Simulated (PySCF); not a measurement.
# C3H5FSeSi: core binding energies at several levels of theory, part 2 of 4

PySCF 2.14.0. Atoms count from 0. The steps go on from the part before.

### 5 Core holes by ΔSCF: PBE0, X2C

Job settings and geometry (Å):

```
{"job": {"kind": "xps", "xc": "PBE0"}, "charge": 0, "multiplicity": 1}
F      1.100056    -1.331339    -1.680486
C      1.184231    -0.798926    -0.415338
Si     0.469186     0.984049    -0.391498
C     -1.207432     0.640627     0.332983
C     -1.321488    -0.579916     0.879482
Se     0.104590    -1.836490     0.846427
H      2.227887    -0.878372    -0.070842
H      1.303611     1.855250     0.492780
H      0.467245     1.539830    -1.774999
H     -2.054044     1.332086     0.376717
H     -2.221441    -0.937877     1.393110
```

Level: delta-SCF UKS PBE0, pcX-2 on the ionised atom, pcseg-1 elsewhere, spin-free X2C.

The program printed:

```text
ground state, core basis on atom 0 (F), 157 functions
  cycle   1  E = -2929.94496186  |g| = 5.21e-01
  cycle   2  E = -2929.88913970  |g| = 7.96e-01
  cycle   3  E = -2929.99518486  |g| = 6.01e-02
  cycle   4  E = -2929.99593470  |g| = 2.51e-02
  cycle   5  E = -2929.99609258  |g| = 1.12e-02
  cycle   6  E = -2929.99612479  |g| = 3.05e-03
  cycle   7  E = -2929.99612594  |g| = 3.83e-04
  E(ground) = -2929.99823583 Eh
hole in F 1s of atom 0
  cycle   1  E = -2903.66977536  |g| = 2.60e+00
  cycle   2  E = -2903.02776144  |g| = 2.36e+00
  cycle   3  E = -2904.21817748  |g| = 7.91e-01
  cycle   4  E = -2904.46412579  |g| = 4.74e-01
  cycle   5  E = -2904.58609580  |g| = 7.90e-02
  cycle   6  E = -2904.58667586  |g| = 7.53e-02
  cycle   7  E = -2904.58968158  |g| = 7.43e-03
  cycle   8  E = -2904.58971100  |g| = 2.77e-03
  cycle   9  E = -2904.58971586  |g| = 1.11e-03
  cycle  10  E = -2904.58971656  |g| = 3.36e-04
  E(ion) = -2904.59202509 Eh   <S^2> = 0.7566   hole on atom = 1.000   binding energy = 691.338 eV
ground state, core basis on atom 1 (C), 157 functions
  cycle   1  E = -2929.95077119  |g| = 8.93e-02
  cycle   2  E = -2929.94965787  |g| = 1.06e-01
  cycle   3  E = -2929.95151999  |g| = 1.66e-02
  cycle   4  E = -2929.95156808  |g| = 2.79e-03
  cycle   5  E = -2929.95157202  |g| = 5.06e-04
  cycle   6  E = -2929.95157147  |g| = 1.36e-04
  E(ground) = -2929.95375804 Eh
hole in C 1s of atom 1
  cycle   1  E = -2918.62538735  |g| = 1.52e+00
  cycle   2  E = -2915.96620826  |g| = 2.61e+00
  cycle   3  E = -2918.91042221  |g| = 7.80e-01
  cycle   4  E = -2919.15583922  |g| = 3.81e-01
  cycle   5  E = -2919.20167051  |g| = 1.15e-01
  cycle   6  E = -2919.20644523  |g| = 3.41e-02
  cycle   7  E = -2919.20697032  |g| = 1.31e-02
  cycle   8  E = -2919.20706390  |g| = 4.84e-03
  cycle   9  E = -2919.20708230  |g| = 2.09e-03
  cycle  10  E = -2919.20708631  |g| = 9.49e-04
  cycle  11  E = -2919.20708756  |g| = 2.45e-04
  E(ion) = -2919.20936667 Eh   <S^2> = 0.7707   hole on atom = 1.000   binding energy = 292.370 eV
ground state, core basis on atom 2 (Si), 168 functions
  cycle   1  E = -2930.01092095  |g| = 2.10e-01
  cycle   2  E = -2930.01081854  |g| = 4.58e-02
  cycle   3  E = -2930.01057857  |g| = 5.30e-02
  cycle   4  E = -2930.01121270  |g| = 7.30e-03
  cycle   5  E = -2930.01122385  |g| = 1.12e-03
  cycle   6  E = -2930.01122297  |g| = 3.18e-04
  E(ground) = -2930.01329822 Eh
hole in Si 1s of atom 2
  cycle   1  E = -2861.14528627  |g| = 4.39e+00
  cycle   2  E = -2861.41694497  |g| = 1.96e+00
  cycle   3  E = -2861.92079442  |g| = 7.14e-01
  cycle   4  E = -2862.15742261  |g| = 3.50e-01
  cycle   5  E = -2862.21989488  |g| = 1.25e-01
  cycle   6  E = -2862.22777752  |g| = 1.84e-02
  cycle   7  E = -2862.22789550  |g| = 1.00e-02
  cycle   8  E = -2862.22793819  |g| = 1.82e-03
  cycle   9  E = -2862.22793852  |g| = 4.28e-04
  E(ion) = -2862.22992423 Eh   <S^2> = 0.7519   hole on atom = 1.000   binding energy = 1844.480 eV
hole in Si 2p of atom 2
  cycle   1  E = -2925.75480356  |g| = 1.23e+00
  cycle   2  E = -2925.68876895  |g| = 1.02e+00
  cycle   3  E = -2926.03580639  |g| = 2.88e-01
  cycle   4  E = -2926.07848937  |g| = 1.30e-01
  cycle   5  E = -2926.08643593  |g| = 4.18e-02
  cycle   6  E = -2926.08733918  |g| = 8.65e-03
  cycle   7  E = -2926.08736937  |g| = 2.41e-03
  cycle   8  E = -2926.08737144  |g| = 8.31e-04
  cycle   9  E = -2926.08737239  |g| = 2.60e-04
  E(ion) = -2926.08939720 Eh   <S^2> = 0.7533   hole on atom = 1.002   binding energy = 106.775 eV
  2p3/2 = 106.549 eV   2p1/2 = 107.166 eV
ground state, core basis on atom 3 (C), 157 functions
  cycle   1  E = -2929.94618778  |g| = 5.92e-02
  cycle   2  E = -2929.94612513  |g| = 2.27e-02
  cycle   3  E = -2929.94607432  |g| = 2.66e-02
  cycle   4  E = -2929.94627011  |g| = 3.43e-03
  cycle   5  E = -2929.94627396  |g| = 7.61e-04
  cycle   6  E = -2929.94627421  |g| = 7.67e-05
  E(ground) = -2929.94838807 Eh
hole in C 1s of atom 3
  cycle   1  E = -2918.71809716  |g| = 1.52e+00
  cycle   2  E = -2917.64678573  |g| = 1.97e+00
  cycle   3  E = -2919.16397694  |g| = 4.77e-01
  cycle   4  E = -2919.22833316  |g| = 3.60e-01
  cycle   5  E = -2919.30586181  |g| = 7.73e-02
  cycle   6  E = -2919.30844956  |g| = 2.06e-02
  cycle   7  E = -2919.30871591  |g| = 5.92e-03
  cycle   8  E = -2919.30874363  |g| = 3.05e-03
  cycle   9  E = -2919.30875478  |g| = 1.43e-03
  cycle  10  E = -2919.30875981  |g| = 5.88e-04
  cycle  11  E = -2919.30876051  |g| = 3.69e-04
  E(ion) = -2919.31079153 Eh   <S^2> = 0.7765   hole on atom = 1.000   binding energy = 289.464 eV
ground state, core basis on atom 4 (C), 157 functions
  cycle   1  E = -2929.94776085  |g| = 6.18e-02
  cycle   2  E = -2929.94743298  |g| = 4.30e-02
  cycle   3  E = -2929.94758041  |g| = 3.56e-02
  cycle   4  E = -2929.94791000  |g| = 1.78e-03
  cycle   5  E = -2929.94791155  |g| = 4.29e-04
  E(ground) = -2929.95014951 Eh
hole in C 1s of atom 4
  cycle   1  E = -2918.67295021  |g| = 1.52e+00
  cycle   2  E = -2917.59047716  |g| = 2.03e+00
  cycle   3  E = -2919.18889588  |g| = 3.74e-01
  cycle   4  E = -2919.24809971  |g| = 1.67e-01
  cycle   5  E = -2919.26212112  |g| = 5.83e-02
  cycle   6  E = -2919.26393410  |g| = 9.05e-03
  cycle   7  E = -2919.26406418  |g| = 6.00e-03
  cycle   8  E = -2919.26415012  |g| = 4.16e-03
  cycle   9  E = -2919.26422721  |g| = 2.98e-03
  cycle  10  E = -2919.26426041  |g| = 1.22e-03
  cycle  11  E = -2919.26426532  |g| = 7.34e-04
  cycle  12  E = -2919.26426711  |g| = 3.43e-04
  E(ion) = -2919.26644733 Eh   <S^2> = 0.8106   hole on atom = 1.000   binding energy = 290.718 eV
```

Wall time 71 s (1 thread of Intel Xeon Platinum 8259CL at 2.50GHz, shared host); peak memory 0.67 GiB.

Binding energies by hole, beside the orbital energy of the ground state; the difference holds orbital relaxation and, for a density functional, its self-interaction error:

```
       hole  stands for                                       environment  ΔSCF (eV; 2p as the shell's mean)  −ε (eV)   ⟨S²⟩
  F1s on F0          F0                         fluorine on an sp3 carbon                             691.34    674.6  0.757
  C1s on C1          C1                  sp3 CH bonded to F and Se and Si                             292.37    281.2  0.771
Si1s on Si2         Si2  silicon bonded to 2 C, 2 H, in a 5-membered ring                            1844.48   1806.9  0.752
Si2p on Si2         Si2  silicon bonded to 2 C, 2 H, in a 5-membered ring                             106.75     99.8  0.753
  C1s on C3          C3                                         alkene CH                             289.46    278.6  0.777
  C1s on C4          C4                                         alkene CH                             290.72    279.8  0.811
```

With the spin-orbit splitting: Si2 2p3/2 106.55, 2p1/2 107.17 eV. The table gives each 2p level as the mean over the whole 2p shell (two parts 2p3/2, one part 2p1/2), which differs a little from the single hole in the log.

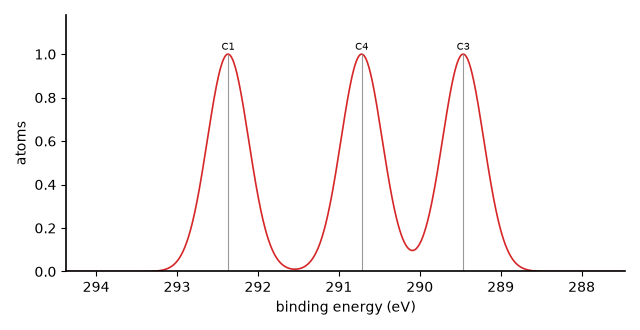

The C1s photoelectron lines, weighted by the number of atoms. Lines are broadened to a width of 0.60 eV (Gaussian).

### 6 Core-electron binding energies: PBE, X2C

The job, as its differences from that of step 5:

```diff
@@ -1,2 +1,2 @@
-{"job": {"kind": "xps", "xc": "PBE0"}, "charge": 0, "multiplicity": 1}
+{"job": {"kind": "xps", "xc": "PBE"}, "charge": 0, "multiplicity": 1}
 F      1.100056    -1.331339    -1.680486
```

Level: delta-SCF UKS PBE, pcX-2 on the ionised atom, pcseg-1 elsewhere, spin-free X2C.

The program printed:

```text
ground state, core basis on atom 0 (F), 157 functions
  cycle   1  E = -2929.83364103  |g| = 5.69e-01
  cycle   2  E = -2929.65341894  |g| = 1.12e+00
  cycle   3  E = -2929.89188575  |g| = 1.47e-01
  cycle   4  E = -2929.89684715  |g| = 6.78e-02
  cycle   5  E = -2929.89802575  |g| = 3.51e-02
  cycle   6  E = -2929.89833567  |g| = 5.28e-03
  cycle   7  E = -2929.89834318  |g| = 1.06e-03
  cycle   8  E = -2929.89834301  |g| = 7.00e-04
  cycle   9  E = -2929.89834183  |g| = 1.09e-04
  E(ground) = -2929.90129511 Eh
hole in F 1s of atom 0
  cycle   1  E = -2903.57717420  |g| = 2.62e+00
  cycle   2  E = -2902.01162043  |g| = 2.81e+00
  cycle   3  E = -2903.57398745  |g| = 1.18e+00
  cycle   4  E = -2904.18209997  |g| = 7.55e-01
  cycle   5  E = -2904.48433234  |g| = 1.67e-01
  cycle   6  E = -2904.46445384  |g| = 2.54e-01
  cycle   7  E = -2904.50150853  |g| = 2.02e-02
  cycle   8  E = -2904.50175073  |g| = 7.96e-03
  cycle   9  E = -2904.50178016  |g| = 3.62e-03
  cycle  10  E = -2904.50178822  |g| = 5.85e-04
  cycle  11  E = -2904.50178970  |g| = 1.13e-04
  E(ion) = -2904.50503190 Eh   <S^2> = 0.7557   hole on atom = 1.000   binding energy = 691.068 eV
ground state, core basis on atom 1 (C), 157 functions
  cycle   1  E = -2929.85239893  |g| = 9.74e-02
  cycle   2  E = -2929.84966421  |g| = 1.41e-01
  cycle   3  E = -2929.85297260  |g| = 3.31e-02
  cycle   4  E = -2929.85316333  |g| = 6.69e-03
  cycle   5  E = -2929.85318034  |g| = 1.20e-03
  cycle   6  E = -2929.85317878  |g| = 2.26e-04
  E(ground) = -2929.85623364 Eh
hole in C 1s of atom 1
  cycle   1  E = -2918.54487142  |g| = 1.53e+00
  cycle   2  E = -2914.64164853  |g| = 3.01e+00
  cycle   3  E = -2918.25059012  |g| = 1.35e+00
  cycle   4  E = -2919.01734423  |g| = 5.57e-01
  cycle   5  E = -2919.09915655  |g| = 2.59e-01
  cycle   6  E = -2919.12091947  |g| = 1.04e-01
  cycle   7  E = -2919.12621605  |g| = 4.21e-02
  cycle   8  E = -2919.12722047  |g| = 1.32e-02
  cycle   9  E = -2919.12730772  |g| = 4.63e-03
  cycle  10  E = -2919.12732145  |g| = 9.32e-04
  cycle  11  E = -2919.12732065  |g| = 2.85e-04
  E(ion) = -2919.13052497 Eh   <S^2> = 0.7660   hole on atom = 1.000   binding energy = 291.861 eV
ground state, core basis on atom 2 (Si), 168 functions
  cycle   1  E = -2929.91419346  |g| = 2.69e-01
  cycle   2  E = -2929.91344028  |g| = 7.90e-02
  cycle   3  E = -2929.91109158  |g| = 1.23e-01
  cycle   4  E = -2929.91451446  |g| = 2.30e-02
  cycle   5  E = -2929.91461278  |g| = 9.83e-03
  cycle   6  E = -2929.91463826  |g| = 1.38e-03
  cycle   7  E = -2929.91463608  |g| = 3.58e-04
  E(ground) = -2929.91760707 Eh
hole in Si 1s of atom 2
  cycle   1  E = -2861.08389373  |g| = 4.42e+00
  cycle   2  E = -2859.21950714  |g| = 2.83e+00
  cycle   3  E = -2855.48488225  |g| = 2.62e+00
  cycle   4  E = -2861.91233073  |g| = 6.60e-01
  cycle   5  E = -2861.85844149  |g| = 7.77e-01
  cycle   6  E = -2862.16294351  |g| = 1.46e-01
  cycle   7  E = -2862.17531442  |g| = 3.46e-02
  cycle   8  E = -2862.17573122  |g| = 1.80e-02
  cycle   9  E = -2862.17588169  |g| = 6.38e-03
  cycle  10  E = -2862.17589965  |g| = 7.44e-04
  cycle  11  E = -2862.17590027  |g| = 3.39e-04
  E(ion) = -2862.17875145 Eh   <S^2> = 0.7515   hole on atom = 1.000   binding energy = 1843.268 eV
hole in Si 2p of atom 2
  cycle   1  E = -2925.66924758  |g| = 1.24e+00
  cycle   2  E = -2924.16857132  |g| = 1.81e+00
  cycle   3  E = -2925.58799556  |g| = 7.61e-01
  cycle   4  E = -2925.94458423  |g| = 3.31e-01
  cycle   5  E = -2925.98070023  |g| = 2.15e-01
  cycle   6  E = -2926.00384011  |g| = 4.80e-02
  cycle   7  E = -2926.00488026  |g| = 1.87e-02
  cycle   8  E = -2926.00505265  |g| = 4.43e-03
  cycle   9  E = -2926.00506424  |g| = 1.28e-03
  cycle  10  E = -2926.00506439  |g| = 8.67e-04
  cycle  11  E = -2926.00506405  |g| = 1.28e-04
  E(ion) = -2926.00796669 Eh   <S^2> = 0.7521   hole on atom = 1.002   binding energy = 106.387 eV
  2p3/2 = 106.155 eV   2p1/2 = 106.778 eV
ground state, core basis on atom 3 (C), 157 functions
  cycle   1  E = -2929.84841987  |g| = 7.44e-02
  cycle   2  E = -2929.84795693  |g| = 4.52e-02
  cycle   3  E = -2929.84731076  |g| = 6.48e-02
  cycle   4  E = -2929.84854386  |g| = 1.23e-02
  cycle   5  E = -2929.84858148  |g| = 3.38e-03
  cycle   6  E = -2929.84858151  |g| = 3.31e-04
  E(ground) = -2929.85157392 Eh
hole in C 1s of atom 3
  cycle   1  E = -2918.63604658  |g| = 1.53e+00
  cycle   2  E = -2916.55765549  |g| = 2.43e+00
  cycle   3  E = -2918.92230333  |g| = 6.69e-01
  cycle   4  E = -2918.86535643  |g| = 7.63e-01
  cycle   5  E = -2919.22421109  |g| = 8.03e-02
  cycle   6  E = -2919.22595019  |g| = 5.59e-02
  cycle   7  E = -2919.22723632  |g| = 1.81e-02
  cycle   8  E = -2919.22741069  |g| = 5.02e-03
  cycle   9  E = -2919.22742389  |g| = 1.53e-03
  cycle  10  E = -2919.22742606  |g| = 4.74e-04
  E(ion) = -2919.23030541 Eh   <S^2> = 0.7687   hole on atom = 1.000   binding energy = 289.019 eV
ground state, core basis on atom 4 (C), 157 functions
  cycle   1  E = -2929.84959440  |g| = 7.66e-02
  cycle   2  E = -2929.84823262  |g| = 7.62e-02
  cycle   3  E = -2929.84839459  |g| = 7.14e-02
  cycle   4  E = -2929.84979253  |g| = 7.40e-03
  cycle   5  E = -2929.84981000  |g| = 1.47e-03
  cycle   6  E = -2929.84980983  |g| = 2.92e-04
  E(ground) = -2929.85296161 Eh
hole in C 1s of atom 4
  cycle   1  E = -2918.59396837  |g| = 1.53e+00
  cycle   2  E = -2915.97925337  |g| = 2.65e+00
  cycle   3  E = -2918.92570685  |g| = 6.57e-01
  cycle   4  E = -2918.83054253  |g| = 7.89e-01
  cycle   5  E = -2919.12785636  |g| = 2.84e-01
  cycle   6  E = -2919.17156760  |g| = 1.44e-01
  cycle   7  E = -2919.18351768  |g| = 4.53e-02
  cycle   8  E = -2919.18458485  |g| = 1.10e-02
  cycle   9  E = -2919.18464157  |g| = 6.16e-03
  cycle  10  E = -2919.18465975  |g| = 1.51e-03
  cycle  11  E = -2919.18466319  |g| = 8.28e-04
  cycle  12  E = -2919.18466691  |g| = 4.74e-04
  E(ion) = -2919.18775218 Eh   <S^2> = 0.7791   hole on atom = 1.000   binding energy = 290.215 eV
```

Run time: 34 s. Hardware: 1 thread of Intel Xeon Platinum 8259CL at 2.50GHz, shared host; peak memory 0.57 GiB.

The holes in one table. −ε is the ground-state orbital energy:

```
       hole  stands for                                       environment  ΔSCF (eV; 2p as the shell's mean)  −ε (eV)   ⟨S²⟩
  F1s on F0          F0                         fluorine on an sp3 carbon                             691.07    660.6  0.756
  C1s on C1          C1                  sp3 CH bonded to F and Se and Si                             291.86    271.8  0.766
Si1s on Si2         Si2  silicon bonded to 2 C, 2 H, in a 5-membered ring                            1843.27   1783.7  0.751
Si2p on Si2         Si2  silicon bonded to 2 C, 2 H, in a 5-membered ring                             106.36     94.3  0.752
  C1s on C3          C3                                         alkene CH                             289.02    269.2  0.769
  C1s on C4          C4                                         alkene CH                             290.22    270.4  0.779
```

With the spin-orbit splitting: Si2 2p3/2 106.15, 2p1/2 106.78 eV. The table gives each 2p level as the mean over the whole 2p shell (two parts 2p3/2, one part 2p1/2), which differs a little from the single hole in the log.

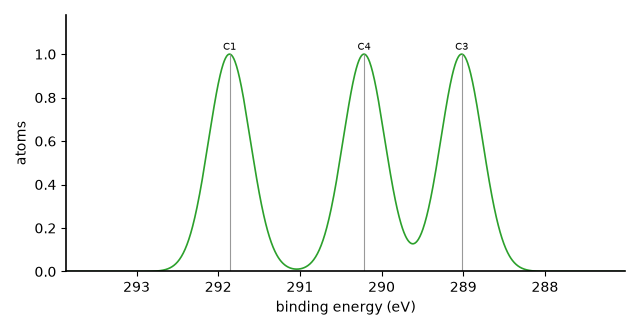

The C1s photoelectron lines, weighted by the number of atoms. Lines are broadened to a width of 0.60 eV (Gaussian).

### 7 Core-electron binding energies: HF, X2C

The job, as its differences from that of step 6:

```diff
@@ -1,2 +1,2 @@
-{"job": {"kind": "xps", "xc": "PBE"}, "charge": 0, "multiplicity": 1}
+{"job": {"kind": "xps", "xc": "HF"}, "charge": 0, "multiplicity": 1}
 F      1.100056    -1.331339    -1.680486
```

Method: delta-SCF UKS HF, pcX-2 on the ionised atom, pcseg-1 elsewhere, spin-free X2C.

The program printed:

```text
ground state, core basis on atom 0 (F), 157 functions
  cycle   1  E = -2926.96105989  |g| = 6.53e-01
  cycle   2  E = -2927.05407117  |g| = 4.17e-01
  cycle   3  E = -2927.08746022  |g| = 6.52e-02
  cycle   4  E = -2927.08965874  |g| = 1.69e-02
  cycle   5  E = -2927.08979144  |g| = 6.21e-03
  cycle   6  E = -2927.08981289  |g| = 1.94e-03
  cycle   7  E = -2927.08981637  |g| = 5.90e-04
  cycle   8  E = -2927.08981667  |g| = 1.91e-04
  E(ground) = -2927.08981667 Eh
hole in F 1s of atom 0
  cycle   1  E = -2900.77395770  |g| = 2.56e+00
  cycle   2  E = -2901.43528730  |g| = 1.20e+00
  cycle   3  E = -2901.68053656  |g| = 8.99e-02
  cycle   4  E = -2901.68301476  |g| = 2.29e-02
  cycle   5  E = -2901.68332915  |g| = 1.24e-02
  cycle   6  E = -2901.68344615  |g| = 4.02e-03
  cycle   7  E = -2901.68346268  |g| = 1.44e-03
  cycle   8  E = -2901.68346520  |g| = 6.24e-04
  cycle   9  E = -2901.68346601  |g| = 3.50e-04
  E(ion) = -2901.68346601 Eh   <S^2> = 0.7625   hole on atom = 1.000   binding energy = 691.342 eV
ground state, core basis on atom 1 (C), 157 functions
  cycle   1  E = -2927.04449841  |g| = 6.00e-02
  cycle   2  E = -2927.04489659  |g| = 3.56e-02
  cycle   3  E = -2927.04509461  |g| = 3.84e-03
  cycle   4  E = -2927.04509941  |g| = 7.85e-04
  cycle   5  E = -2927.04509982  |g| = 3.36e-04
  E(ground) = -2927.04509982 Eh
hole in C 1s of atom 1
  cycle   1  E = -2915.70131606  |g| = 1.49e+00
  cycle   2  E = -2915.93535852  |g| = 9.97e-01
  cycle   3  E = -2916.27223555  |g| = 1.62e-01
  cycle   4  E = -2916.28376462  |g| = 4.65e-02
  cycle   5  E = -2916.28511097  |g| = 2.20e-02
  cycle   6  E = -2916.28592800  |g| = 1.40e-02
  cycle   7  E = -2916.28657395  |g| = 7.58e-03
  cycle   8  E = -2916.28679955  |g| = 3.59e-03
  cycle   9  E = -2916.28684170  |g| = 1.88e-03
  cycle  10  E = -2916.28685125  |g| = 8.73e-04
  cycle  11  E = -2916.28685335  |g| = 3.55e-04
  E(ion) = -2916.28685335 Eh   <S^2> = 0.8263   hole on atom = 1.000   binding energy = 292.747 eV
ground state, core basis on atom 2 (Si), 168 functions
  cycle   1  E = -2927.10319380  |g| = 7.45e-02
  cycle   2  E = -2927.10346326  |g| = 1.07e-02
  cycle   3  E = -2927.10348644  |g| = 5.02e-03
  cycle   4  E = -2927.10349310  |g| = 1.12e-03
  cycle   5  E = -2927.10349370  |g| = 3.84e-04
  E(ground) = -2927.10349370 Eh
hole in Si 1s of atom 2
  cycle   1  E = -2858.14811808  |g| = 4.32e+00
  cycle   2  E = -2859.08509842  |g| = 1.02e+00
  cycle   3  E = -2859.19850370  |g| = 1.08e-01
  cycle   4  E = -2859.20267383  |g| = 3.73e-02
  cycle   5  E = -2859.20336350  |g| = 8.70e-03
  cycle   6  E = -2859.20343090  |g| = 3.75e-03
  cycle   7  E = -2859.20345437  |g| = 1.82e-03
  cycle   8  E = -2859.20346428  |g| = 9.68e-04
  cycle   9  E = -2859.20346742  |g| = 6.38e-04
  cycle  10  E = -2859.20346912  |g| = 4.75e-04
  E(ion) = -2859.20346912 Eh   <S^2> = 0.7551   hole on atom = 1.000   binding energy = 1847.654 eV
hole in Si 2p of atom 2
  cycle   1  E = -2922.85921710  |g| = 1.21e+00
  cycle   2  E = -2923.14109532  |g| = 4.21e-01
  cycle   3  E = -2923.18190475  |g| = 4.95e-02
  cycle   4  E = -2923.18311326  |g| = 2.49e-02
  cycle   5  E = -2923.18349506  |g| = 7.74e-03
  cycle   6  E = -2923.18358925  |g| = 4.37e-03
  cycle   7  E = -2923.18363517  |g| = 2.00e-03
  cycle   8  E = -2923.18364744  |g| = 8.82e-04
  cycle   9  E = -2923.18364930  |g| = 4.67e-04
  E(ion) = -2923.18364930 Eh   <S^2> = 0.7617   hole on atom = 1.002   binding energy = 106.664 eV
  2p3/2 = 106.461 eV   2p1/2 = 107.055 eV
ground state, core basis on atom 3 (C), 157 functions
  cycle   1  E = -2927.03755532  |g| = 2.93e-02
  cycle   2  E = -2927.03768698  |g| = 5.46e-03
  cycle   3  E = -2927.03769700  |g| = 2.68e-03
  cycle   4  E = -2927.03769929  |g| = 5.57e-04
  cycle   5  E = -2927.03769953  |g| = 1.57e-04
  E(ground) = -2927.03769953 Eh
hole in C 1s of atom 3
  cycle   1  E = -2915.79855005  |g| = 1.50e+00
  cycle   2  E = -2916.06933519  |g| = 9.39e-01
  cycle   3  E = -2916.38052503  |g| = 1.30e-01
  cycle   4  E = -2916.38961165  |g| = 3.06e-02
  cycle   5  E = -2916.39082605  |g| = 1.85e-02
  cycle   6  E = -2916.39172408  |g| = 1.12e-02
  cycle   7  E = -2916.39218763  |g| = 7.61e-03
  cycle   8  E = -2916.39244130  |g| = 5.23e-03
  cycle   9  E = -2916.39262041  |g| = 2.32e-03
  cycle  10  E = -2916.39265620  |g| = 9.46e-04
  cycle  11  E = -2916.39265929  |g| = 4.36e-04
  E(ion) = -2916.39265929 Eh   <S^2> = 0.8531   hole on atom = 1.000   binding energy = 289.666 eV
ground state, core basis on atom 4 (C), 157 functions
  cycle   1  E = -2927.03991156  |g| = 3.08e-02
  cycle   2  E = -2927.04003884  |g| = 9.25e-03
  cycle   3  E = -2927.04005636  |g| = 4.70e-03
  cycle   4  E = -2927.04006196  |g| = 3.87e-04
  E(ground) = -2927.04006196 Eh
hole in C 1s of atom 4
  cycle   1  E = -2915.74447484  |g| = 1.50e+00
  cycle   2  E = -2915.95305818  |g| = 1.04e+00
  cycle   3  E = -2916.32901494  |g| = 1.52e-01
  cycle   4  E = -2916.34147553  |g| = 4.57e-02
  cycle   5  E = -2916.34345320  |g| = 2.69e-02
  cycle   6  E = -2916.34546305  |g| = 2.14e-02
  cycle   7  E = -2916.34770142  |g| = 1.85e-02
  cycle   8  E = -2916.34991910  |g| = 1.58e-02
  cycle   9  E = -2916.35245483  |g| = 8.89e-03
  cycle  10  E = -2916.35300775  |g| = 3.31e-03
  cycle  11  E = -2916.35301121  |g| = 2.12e-03
  cycle  12  E = -2916.35303673  |g| = 1.03e-03
  cycle  13  E = -2916.35303959  |g| = 4.81e-04
  E(ion) = -2916.35303959 Eh   <S^2> = 1.1526   hole on atom = 1.000   binding energy = 290.809 eV
```

It took 49 s on 1 thread of Intel Xeon Platinum 8259CL at 2.50GHz, shared host; peak memory 0.66 GiB.

The holes in one table. −ε is the ground-state orbital energy:

```
       hole  stands for                                       environment  ΔSCF (eV; 2p as the shell's mean)  −ε (eV)   ⟨S²⟩
  F1s on F0          F0                         fluorine on an sp3 carbon                             691.34    716.1  0.762
  C1s on C1          C1                  sp3 CH bonded to F and Se and Si                             292.75    308.7  0.826
Si1s on Si2         Si2  silicon bonded to 2 C, 2 H, in a 5-membered ring                            1847.65   1876.4  0.755
Si2p on Si2         Si2  silicon bonded to 2 C, 2 H, in a 5-membered ring                             106.66    115.5  0.762
  C1s on C3          C3                                         alkene CH                  289.67 (doubtful)    305.8  0.853
  C1s on C4          C4                                         alkene CH                  290.81 (doubtful)    307.4  1.153
```

Doubtful: the ion did not converge, its hole moved, or its ⟨S²⟩ is well above 0.75.

With the spin-orbit splitting: Si2 2p3/2 106.46, 2p1/2 107.05 eV. The table gives each 2p level as the mean over the whole 2p shell (two parts 2p3/2, one part 2p1/2), which differs a little from the single hole in the log.

[end of part 2 of 4]
